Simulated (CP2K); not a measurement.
System: SiSe, space group P-6m2 (No. 187) (cell built by us, not taken from a database).

The given structure:
```xyz
2
Lattice="3.5952 0.0000 0.0000 -1.7976 3.1135 0.0000 0.0000 0.0000 3.5987" Properties=species:S:1:pos:R:3 pbc="T T T"
Si    1.7976    1.0378    1.7994
Se    0.0000    0.0000    0.0000
```

How it was computed, with CP2K 2026.2: DFT in Gaussian orbitals with a plane-wave density, no spin polarisation; energies at scaled volumes of the given cell, shape and fractions fixed, counted from the fit's minimum, third-order Birch-Murnaghan fit. Level: PBE.

| setting | value |
| --- | --- |
| k mesh | 9×9×7 |
| occupations | Fermi–Dirac |
| smearing width | 0.05 eV |
| potentials | GTH PBE with UZH TZVP basis |
| density cutoff | 6123 eV |
| program settings | ngrids 5, basis sets Si TZVP-MOLOPT-PBE-GTH-q4, basis sets Se TZVP-MOLOPT-PBE-GTH-q6, cutoff ry 450 Ry, rel cutoff ry 60 Ry |

Describe the result: the energy against volume. The volume takes the values 18.93, 19.34, 19.74, 20.14, 20.54, 20.95, 21.35 Å³/atom.

A third-order Birch–Murnaghan fit gives V0 = 20.44 Å³/atom, B0 = 54.7 GPa. The energy is 20.77 meV/atom at volume 18.93 Å³/atom and 6.59 meV/atom at 21.35 Å³/atom; the lowest computed point is at volume 20.54 Å³/atom (0.10 meV/atom), in a single well.

```
volume (Å³/atom)  energy (meV/atom)
           18.93              20.77
           19.34              10.85
           19.74               4.24
           20.14               0.72
           20.54               0.10
           20.95               2.12
           21.35               6.59
```

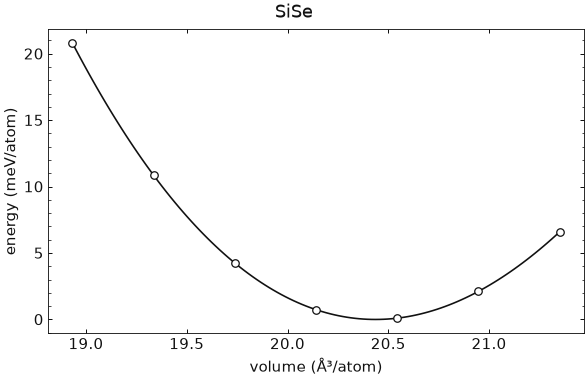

Note: shape and atomic fractions are frozen while scaling, which makes layered, chain and framework solids too stiff.

The PBE equation of state behind this (2 atoms in its input) took 3.1 min on one thread of Arm Neoverse V1. The host was shared with other jobs.
